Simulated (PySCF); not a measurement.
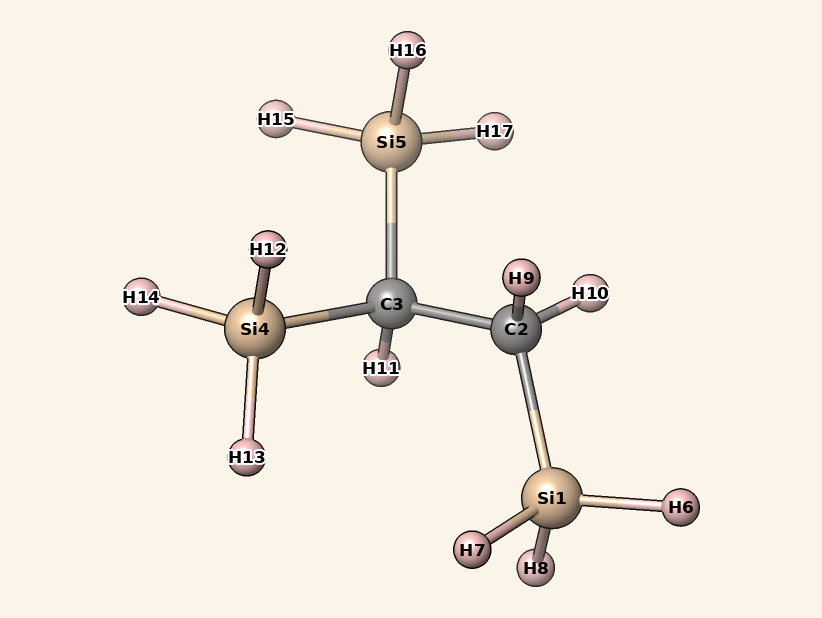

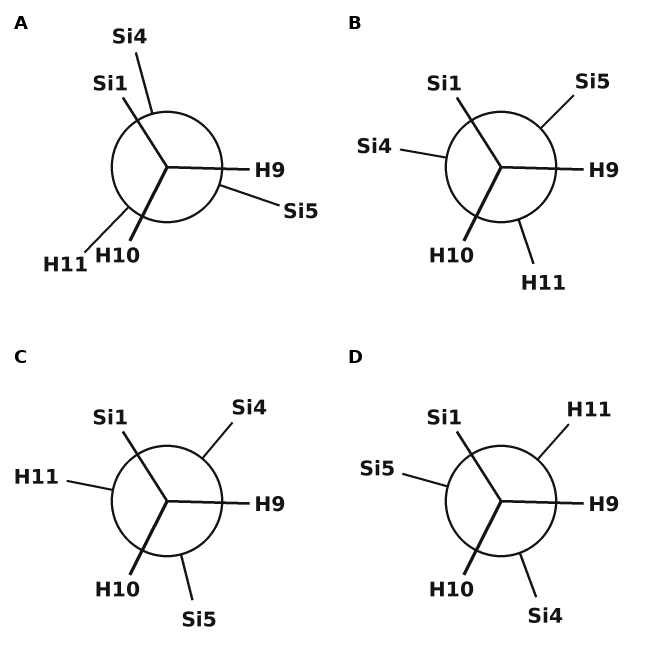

Depth is shown by fading: the farther an atom, the more it takes the colour of the background. Bonds that would overlap in a projection are set slightly apart. Computed geometry: GFN2-xTB optimisation. No frequency run is at hand to confirm it as a minimum.

### Which Newman projection shows the view along C2–C3, with C2 in front?

C. The torsion angle Si1–C2–C3–Si4 is 72°, synclinal (gauche).

Cost: the TDDFT CAM-B3LYP/def2-SVPD run behind this (17 atoms in its input) took 82 s (wall time) on one thread of Arm Neoverse N1, with a peak memory of 0.96 GiB. The host was shared, so the time is rough.
